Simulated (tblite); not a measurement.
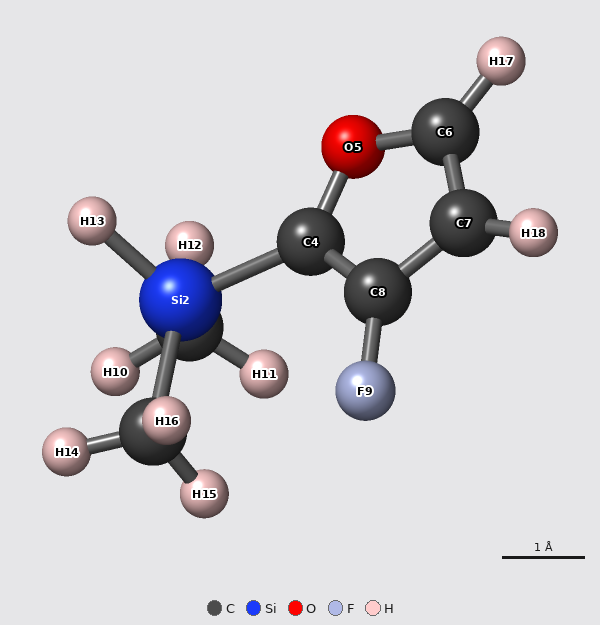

*The starting structure (ball-and-stick view, seen at a tilt; atoms are numbered from 1 in the order of the input).*

Bond lengths as drawn: C–C 1.36 to 1.39 Å, C–F 1.36 Å, C–H 1.08 to 1.13 Å, C–O 1.31 Å, C–Si 1.85 to 1.88 Å and H–Si 1.48 Å.

# Geometry relaxation, with input and output: C6H9FOSi (part 1 of 4)

The run: geometry relaxation of C6H9FOSi, SMILES C[SiH](C)c1occc1F. Method and program: GFN2-xTB geometry optimisation, gas phase (tblite 0.8.0).

Input file
```
{"job": {"kind": "relax", "xc": "GFN2-xTB", "basis": "xTB"}, "charge": 0, "multiplicity": 1}
C     -2.019500     1.409900    -0.082200
Si    -1.084800    -0.040300     0.579700
C     -1.618000    -1.580600    -0.350700
C      0.751300     0.179600     0.353200
O      1.506700     1.082800     0.926700
C      2.750300     0.951300     0.539700
C      2.816800    -0.128900    -0.332800
C      1.551700    -0.623800    -0.440800
F      1.198800    -1.692600    -1.207200
H     -3.134900     1.244800    -0.065700
H     -1.668600     1.618000    -1.099500
H     -1.817600     2.252500     0.628100
H     -1.348500    -0.218500     2.026700
H     -2.613000    -1.860100     0.029200
H     -1.709400    -1.281700    -1.408600
H     -0.924500    -2.386600    -0.143200
H      3.626900     1.558200     0.833200
H      3.728000    -0.477700    -0.797400
```

The first line tells a small driver script what to run in tblite; the rest is the geometry in Å.

Machine: 1 CPU thread, shared host.

Launched with:
```bash
OMP_NUM_THREADS=1 python <driver script> task.json out
```

Output
```
step      E/eV     max force
  0    -759.73556    2.654
  1    -759.98986    1.071
  2    -760.05089    0.550
  3    -760.12769    0.639
  4    -760.16495    0.494
  5    -760.18885    0.330
  6    -760.20053    0.306
  7    -760.20843    0.171
  8    -760.21291    0.192
  9    -760.21629    0.141
 10    -760.21898    0.137
 11    -760.22173    0.154
 12    -760.22426    0.169
 13    -760.22640    0.111
 14    -760.22809    0.112
 15    -760.22970    0.110
 16    -760.23165    0.165
 17    -760.23410    0.172
 18    -760.23693    0.158
 19    -760.23951    0.133
 20    -760.24121    0.084
 21    -760.24222    0.096
 22    -760.24308    0.076
 23    -760.24399    0.087
 24    -760.24486    0.064
 25    -760.24556    0.063
 26    -760.24615    0.054
 27    -760.24687    0.100
 28    -760.24786    0.126
 29    -760.24897    0.115
 30    -760.24982    0.077
 31    -760.25039    0.057
 32    -760.25090    0.064
 33    -760.25150    0.071
 34    -760.25211    0.058
 35    -760.25255    0.042
 36    -760.25281    0.034
 37    -760.25301    0.035
 38    -760.25326    0.035
 39    -760.25353    0.049
 40    -760.25380    0.053
 41    -760.25403    0.038
 42    -760.25422    0.038
 43    -760.25437    0.033
 44    -760.25450    0.033
 45    -760.25462    0.027
 46    -760.25474    0.027
 47    -760.25491    0.030
 48    -760.25513    0.043
 49    -760.25540    0.046
 50    -760.25566    0.043
 51    -760.25589    0.046
 52    -760.25614    0.044
 53    -760.25649    0.051
 54    -760.25695    0.056
 55    -760.25739    0.050
 56    -760.25772    0.048
 57    -760.25797    0.045
 58    -760.25823    0.038
 59    -760.25854    0.047
 60    -760.25883    0.047
 61    -760.25904    0.044
 62    -760.25917    0.043
 63    -760.25929    0.022
 64    -760.25940    0.019
 65    -760.25945    0.017
 66    -760.25951    0.018
 67    -760.25957    0.018
 68    -760.25964    0.022
 69    -760.25969    0.020
 70    -760.25973    0.014
 71    -760.25976    0.011
 72    -760.25980    0.014
 73    -760.25983    0.015
 74    -760.25987    0.015
 75    -760.25990    0.015
 76    -760.25995    0.021
 77    -760.26002    0.028
 78    -760.26012    0.025
 79    -760.26021    0.022
 80    -760.26029    0.023
 81    -760.26035    0.022
 82    -760.26042    0.027
 83    -760.26050    0.020
 84    -760.26055    0.016
 85    -760.26058    0.014
 86    -760.26061    0.016
 87    -760.26064    0.015
 88    -760.26067    0.013
 89    -760.26071    0.014
 90    -760.26074    0.021
 91    -760.26078    0.028
 92    -760.26083    0.024
 93    -760.26087    0.013
 94    -760.26089    0.014
 95    -760.26091    0.013
 96    -760.26092    0.015
 97    -760.26095    0.016
 98    -760.26097    0.015
 99    -760.26099    0.014
100    -760.26100    0.010
101    -760.26101    0.006
```

Trajectory as extended XYZ (Å, eV, eV/Å), 45 of the 102 frames kept, from step=0 to step=101
```
18
Properties=species:S:1:pos:R:3:forces:R:3 step=0 energy=-759.73556
C    -2.0195    1.4099   -0.0822   -1.0880   1.1310   0.4490
Si   -1.0848   -0.0403    0.5797    0.0340  -0.6720   1.1610
C    -1.6180   -1.5806   -0.3507   -0.6110   0.3470   0.1050
C     0.7513    0.1796    0.3532   -0.8270  -1.4530  -0.8680
O     1.5067    1.0828    0.9267   -0.2900   1.7380   1.2700
C     2.7503    0.9513    0.5397    1.7910  -1.0310  -1.1380
C     2.8168   -0.1289   -0.3328    2.5030   0.8590   0.2020
C     1.5517   -0.6238   -0.4408   -1.0680  -0.6310  -0.3670
F     1.1988   -1.6926   -1.2072    0.0670   0.6980   0.5020
H    -3.1349    1.2448   -0.0657    1.2450   0.2090  -0.2150
H    -1.6686    1.6180   -1.0995   -0.3940   0.3620   0.3950
H    -1.8176    2.2525    0.6281   -0.2390  -0.3640  -1.0580
H    -1.3485   -0.2185    2.0267    0.0860   0.0530  -0.0550
H    -2.6130   -1.8601    0.0292    0.4030  -0.0840  -0.3870
H    -1.7094   -1.2817   -1.4086    0.1690  -0.8030   0.4240
H    -0.9245   -2.3866   -0.1432   -0.2080  -0.1010  -0.5370
H     3.6269    1.5582    0.8332   -1.2830  -0.2580   0.0830
H     3.7280   -0.4777   -0.7974   -0.2890  -0.0010   0.0350
18
Properties=species:S:1:pos:R:3:forces:R:3 step=2 energy=-760.05089
C    -2.0378    1.4304   -0.0726    0.2560  -0.1490   0.0680
Si   -1.0911   -0.0521    0.6077   -0.2160   0.0860   0.2600
C    -1.6296   -1.5737   -0.3462    0.0030   0.0370   0.1730
C     0.7417    0.1531    0.3376    0.0460   0.2270   0.2560
O     1.5075    1.1094    0.9425    0.2100  -0.3120  -0.4010
C     2.7787    0.9322    0.5203   -0.2440   0.0800   0.1480
C     2.8531   -0.1168   -0.3292    0.3320  -0.3160  -0.2830
C     1.5455   -0.6242   -0.4426    0.3660   0.0170  -0.1150
F     1.1987   -1.6797   -1.1980    0.0220   0.2510   0.1610
H    -3.1078    1.2504   -0.0717    0.0660   0.0950  -0.1290
H    -1.6809    1.6289   -1.0867   -0.2970   0.2980   0.2770
H    -1.8241    2.2492    0.6020   -0.1110   0.4100  -0.3180
H    -1.3465   -0.2176    2.0291    0.0130  -0.0160   0.3840
H    -2.6059   -1.8641    0.0191   -0.1260  -0.2060  -0.1750
H    -1.7049   -1.3043   -1.3988    0.0880  -0.4960   0.0730
H    -0.9327   -2.3879   -0.1595   -0.2460  -0.0140  -0.4060
H     3.5961    1.5549    0.8374   -0.4110   0.1650   0.2230
H     3.7312   -0.4818   -0.8021    0.2490  -0.1570  -0.1940
18
Properties=species:S:1:pos:R:3:forces:R:3 step=5 energy=-760.18885
C    -2.0250    1.4304   -0.0547   -0.0970   0.2780  -0.0110
Si   -1.1028   -0.0511    0.6465    0.2740  -0.0690  -0.0030
C    -1.6401   -1.5689   -0.3277   -0.0880  -0.1830  -0.0820
C     0.7491    0.1476    0.3415   -0.0120  -0.0420  -0.0490
O     1.5206    1.0984    0.9195   -0.0150   0.0230   0.1030
C     2.7820    0.9200    0.5126    0.0730  -0.0670  -0.1220
C     2.8912   -0.1324   -0.3454   -0.0190   0.1640   0.1100
C     1.5739   -0.6114   -0.4434   -0.0500  -0.2620  -0.1310
F     1.1986   -1.6576   -1.1851    0.0020  -0.1320  -0.1250
H    -3.0938    1.2621   -0.0871   -0.1080  -0.0230   0.0800
H    -1.7130    1.6680   -1.0631    0.1000   0.0230  -0.1530
H    -1.8394    2.3003    0.5585   -0.0520   0.2480   0.0550
H    -1.3446   -0.2190    2.0794    0.0330   0.0120   0.1600
H    -2.6207   -1.8910   -0.0042   -0.1400  -0.0990  -0.0020
H    -1.6938   -1.3663   -1.3906   -0.0270   0.0590  -0.1000
H    -0.9583   -2.3973   -0.2076    0.0500  -0.1730   0.0970
H     3.5390    1.5786    0.8690    0.0790   0.2610   0.1850
H     3.7683   -0.5041   -0.8297   -0.0020  -0.0180  -0.0120
18
Properties=species:S:1:pos:R:3:forces:R:3 step=7 energy=-760.20843
C    -2.0254    1.4425   -0.0521   -0.0500   0.1560  -0.0120
Si   -1.0918   -0.0530    0.6507   -0.1660  -0.0200   0.0070
C    -1.6458   -1.5781   -0.3287   -0.0230  -0.0820  -0.0270
C     0.7535    0.1435    0.3382    0.0370  -0.0750  -0.0490
O     1.5217    1.0950    0.9193    0.0770  -0.0420   0.0030
C     2.7871    0.9214    0.5100    0.0560   0.0510   0.0090
C     2.8965   -0.1321   -0.3471   -0.0850   0.0790   0.0590
C     1.5755   -0.6191   -0.4470    0.1520  -0.0600  -0.0490
F     1.1987   -1.6631   -1.1913    0.0350  -0.0950  -0.0920
H    -3.0991    1.2630   -0.0849    0.1140   0.0290   0.0900
H    -1.7128    1.6762   -1.0679    0.0340  -0.0250   0.0360
H    -1.8450    2.3250    0.5551   -0.0770   0.0390  -0.0330
H    -1.3423   -0.2187    2.0978    0.0900   0.0340  -0.1010
H    -2.6317   -1.9016   -0.0082    0.0160  -0.0320  -0.0310
H    -1.6936   -1.3734   -1.3951   -0.0370   0.0500   0.0210
H    -0.9603   -2.4089   -0.2102   -0.0460  -0.0810   0.0980
H     3.5322    1.5960    0.8840   -0.0510   0.0370   0.0300
H     3.7738   -0.5083   -0.8344   -0.0760   0.0370   0.0420
18
Properties=species:S:1:pos:R:3:forces:R:3 step=9 energy=-760.21629
C    -2.0266    1.4546   -0.0515    0.0750  -0.0540   0.0360
Si   -1.0952   -0.0541    0.6505   -0.0870   0.0360  -0.0820
C    -1.6490   -1.5864   -0.3304    0.0130   0.0290   0.0420
C     0.7576    0.1372    0.3340   -0.0480  -0.0500   0.0160
O     1.5248    1.0904    0.9195   -0.0550  -0.0780  -0.0370
C     2.7911    0.9255    0.5103   -0.0420  -0.0130   0.0150
C     2.8972   -0.1286   -0.3462    0.0110   0.0130   0.0000
C     1.5811   -0.6262   -0.4507    0.0430   0.0130  -0.0070
F     1.2019   -1.6707   -1.1993    0.1110   0.0270  -0.0030
H    -3.0967    1.2650   -0.0785    0.0470   0.0500   0.0480
H    -1.7101    1.6781   -1.0687   -0.0020   0.0000   0.0560
H    -1.8517    2.3390    0.5530   -0.0430   0.0310  -0.0280
H    -1.3360   -0.2165    2.0999    0.0780   0.0310  -0.1130
H    -2.6362   -1.9082   -0.0115    0.0190  -0.0260  -0.0350
H    -1.6958   -1.3729   -1.3961   -0.0170  -0.0070   0.0530
H    -0.9638   -2.4187   -0.2049   -0.0790  -0.0150   0.0500
H     3.5278    1.6060    0.8922   -0.0430  -0.0130  -0.0140
H     3.7709   -0.5072   -0.8333    0.0200   0.0260   0.0040
18
Properties=species:S:1:pos:R:3:forces:R:3 step=11 energy=-760.22173
C    -2.0233    1.4613   -0.0482    0.0330  -0.0410   0.0290
Si   -1.1024   -0.0532    0.6458    0.1370   0.0060  -0.0690
C    -1.6514   -1.5906   -0.3285   -0.0200   0.0320   0.0350
C     0.7577    0.1277    0.3309   -0.0600  -0.0220   0.0140
O     1.5230    1.0823    0.9176   -0.1310  -0.0150   0.0170
C     2.7908    0.9271    0.5113   -0.0890  -0.0400   0.0150
C     2.8999   -0.1254   -0.3459    0.0310  -0.0190  -0.0160
C     1.5876   -0.6298   -0.4534   -0.0510   0.0020  -0.0060
F     1.2126   -1.6744   -1.2056    0.1230   0.0390   0.0100
H    -3.0911    1.2703   -0.0705   -0.0420   0.0280   0.0090
H    -1.7086    1.6802   -1.0651    0.0040   0.0170  -0.0030
H    -1.8597    2.3520    0.5487    0.0290   0.0200   0.0160
H    -1.3256   -0.2125    2.0939    0.0410   0.0220  -0.0430
H    -2.6386   -1.9154   -0.0168   -0.0370  -0.0090  -0.0010
H    -1.6984   -1.3742   -1.3929    0.0110  -0.0320   0.0170
H    -0.9724   -2.4272   -0.1979   -0.0350   0.0210   0.0260
H     3.5202    1.6129    0.8977   -0.0340  -0.0270  -0.0260
H     3.7711   -0.5048   -0.8326    0.0910   0.0170  -0.0250
18
Properties=species:S:1:pos:R:3:forces:R:3 step=14 energy=-760.22809
C    -2.0183    1.4676   -0.0425   -0.0470   0.0380  -0.0250
Si   -1.0987   -0.0523    0.6342    0.0020  -0.0170   0.0360
C    -1.6576   -1.5934   -0.3235   -0.0460  -0.0200  -0.0150
C     0.7543    0.1134    0.3263    0.0430   0.0000  -0.0540
O     1.5084    1.0715    0.9177    0.0090   0.0150   0.0090
C     2.7795    0.9255    0.5152   -0.0210   0.0000   0.0130
C     2.9035   -0.1229   -0.3459   -0.0100   0.0100   0.0220
C     1.5931   -0.6331   -0.4572    0.0450  -0.0230  -0.0320
F     1.2390   -1.6777   -1.2144    0.0210  -0.0560  -0.0440
H    -3.0878    1.2797   -0.0597   -0.0200  -0.0030  -0.0180
H    -1.7063    1.6840   -1.0609   -0.0180   0.0270  -0.0180
H    -1.8639    2.3667    0.5462    0.0950  -0.0470   0.0360
H    -1.3078   -0.2048    2.0807    0.0120   0.0080   0.0460
H    -2.6461   -1.9229   -0.0219   -0.0590   0.0520   0.0410
H    -1.6999   -1.3792   -1.3877    0.0240  -0.0510  -0.0290
H    -0.9858   -2.4341   -0.1853    0.0210   0.0300   0.0080
H     3.5057    1.6161    0.9002   -0.0580  -0.0240  -0.0050
H     3.7799   -0.4976   -0.8330    0.0050   0.0630   0.0290
18
Properties=species:S:1:pos:R:3:forces:R:3 step=16 energy=-760.23165
C    -2.0188    1.4725   -0.0413    0.0130  -0.0220  -0.0170
Si   -1.0940   -0.0530    0.6296   -0.1640   0.0080   0.0170
C    -1.6652   -1.5958   -0.3215   -0.0040   0.0010  -0.0100
C     0.7550    0.1058    0.3195   -0.0020  -0.0210  -0.0580
O     1.4989    1.0666    0.9184    0.0500  -0.0520  -0.0660
C     2.7699    0.9238    0.5187    0.0490   0.0190  -0.0020
C     2.9055   -0.1212   -0.3443   -0.0050   0.0170   0.0160
C     1.5986   -0.6371   -0.4624    0.0510  -0.0200  -0.0260
F     1.2569   -1.6837   -1.2226   -0.0180  -0.0440  -0.0310
H    -3.0894    1.2847   -0.0557    0.0270   0.0150  -0.0120
H    -1.7068    1.6889   -1.0607   -0.0400   0.0260   0.0060
H    -1.8564    2.3701    0.5490    0.0690  -0.0740   0.0180
H    -1.2969   -0.1998    2.0777    0.0100   0.0030   0.0470
H    -2.6561   -1.9219   -0.0206   -0.0080   0.0680   0.0220
H    -1.6984   -1.3871   -1.3876   -0.0040  -0.0500  -0.0140
H    -0.9913   -2.4344   -0.1775   -0.0050   0.0140   0.0130
H     3.4930    1.6154    0.9008    0.0010   0.0420   0.0470
H     3.7867   -0.4875   -0.8308   -0.0200   0.0700   0.0510
18
Properties=species:S:1:pos:R:3:forces:R:3 step=18 energy=-760.23693
C    -2.0186    1.4794   -0.0405    0.0690  -0.0780   0.0020
Si   -1.0973   -0.0542    0.6237   -0.1050   0.0040  -0.0230
C    -1.6782   -1.5998   -0.3190    0.0430   0.0310   0.0020
C     0.7547    0.0912    0.3034   -0.0830  -0.0410  -0.0260
O     1.4863    1.0545    0.9144   -0.0130  -0.0740  -0.0980
C     2.7588    0.9225    0.5237    0.0640   0.0220  -0.0200
C     2.9095   -0.1172   -0.3410    0.0120  -0.0030  -0.0220
C     1.6101   -0.6460   -0.4733   -0.0380  -0.0060  -0.0010
F     1.2849   -1.6964   -1.2383   -0.0250   0.0200   0.0120
H    -3.0899    1.2946   -0.0503    0.0380   0.0500   0.0060
H    -1.7109    1.6996   -1.0602   -0.0370   0.0150   0.0030
H    -1.8387    2.3708    0.5545    0.0190  -0.0730   0.0090
H    -1.2783   -0.1914    2.0775   -0.0040   0.0010   0.0110
H    -2.6734   -1.9153   -0.0173    0.0520   0.0500  -0.0180
H    -1.6964   -1.4049   -1.3885   -0.0500  -0.0300   0.0090
H    -1.0012   -2.4343   -0.1637   -0.0500  -0.0160   0.0370
H     3.4723    1.6192    0.9069    0.0720   0.1040   0.0950
H     3.7975   -0.4660   -0.8237    0.0360   0.0240   0.0230
18
Properties=species:S:1:pos:R:3:forces:R:3 step=21 energy=-760.24222
C    -2.0135    1.4813   -0.0400    0.0080  -0.0060  -0.0100
Si   -1.1061   -0.0567    0.6163    0.0920  -0.0280  -0.0010
C    -1.6883   -1.6019   -0.3166    0.0140  -0.0110  -0.0060
C     0.7485    0.0718    0.2839    0.0250   0.0160   0.0070
O     1.4710    1.0376    0.9027   -0.0180   0.0530  -0.0010
C     2.7512    0.9236    0.5273   -0.0230   0.0190  -0.0190
C     2.9142   -0.1128   -0.3396    0.0140   0.0100  -0.0160
C     1.6196   -0.6553   -0.4850    0.0000   0.0120  -0.0060
F     1.3125   -1.7081   -1.2541   -0.0290   0.0180   0.0060
H    -3.0864    1.3107   -0.0429    0.0010   0.0380   0.0230
H    -1.7180    1.7118   -1.0600    0.0080  -0.0060  -0.0230
H    -1.8180    2.3636    0.5618    0.0130  -0.0270   0.0220
H    -1.2593   -0.1821    2.0760   -0.0290  -0.0050  -0.0210
H    -2.6867   -1.9037   -0.0158    0.0110   0.0070  -0.0140
H    -1.6999   -1.4259   -1.3887   -0.0410   0.0000  -0.0080
H    -1.0173   -2.4366   -0.1441   -0.0400  -0.0500   0.0390
H     3.4545    1.6307    0.9216   -0.0370  -0.0090   0.0340
H     3.8132   -0.4417   -0.8144    0.0310  -0.0300  -0.0040
```

Time and hardware: the GFN2-xTB geometry optimisation behind this (18 atoms in its input) took 1.3 s on one thread of Arm Neoverse N1, with a peak memory of 0.18 GiB. The machine was shared with other jobs, which can slow a run.
